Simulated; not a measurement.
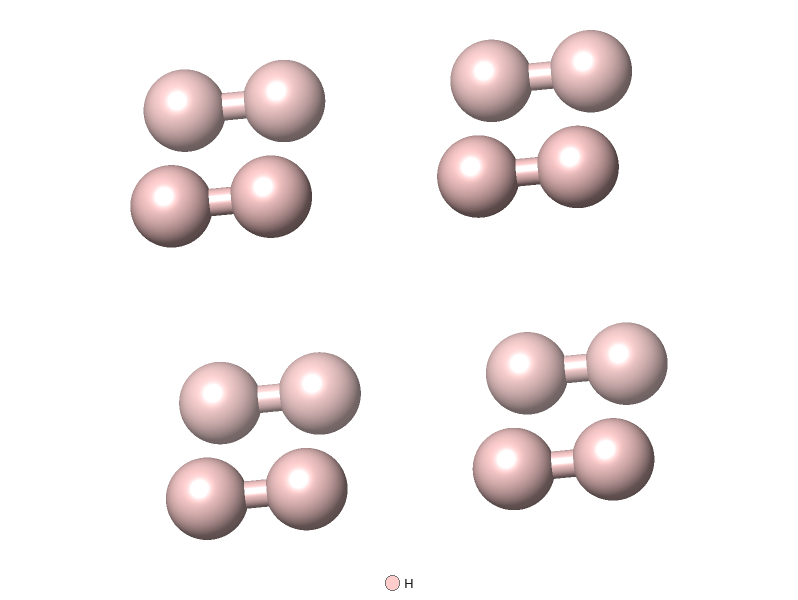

Figure made from data computed with an electronic-structure code.

The picture shows a molecular structure as a ball-and-stick model.

Geometry: a fixed input geometry, not necessarily a minimum.

### Which formula does it have?

H₁₆, 16 atoms: 16 hydrogen. Judged by distances it falls into 8 fragments: H2, H2, H2, H2, H2, H2, H2, H2.

### What is its SMILES?

[H][H].[H][H].[H][H].[H][H].[H][H].[H][H].[H][H].[H][H]
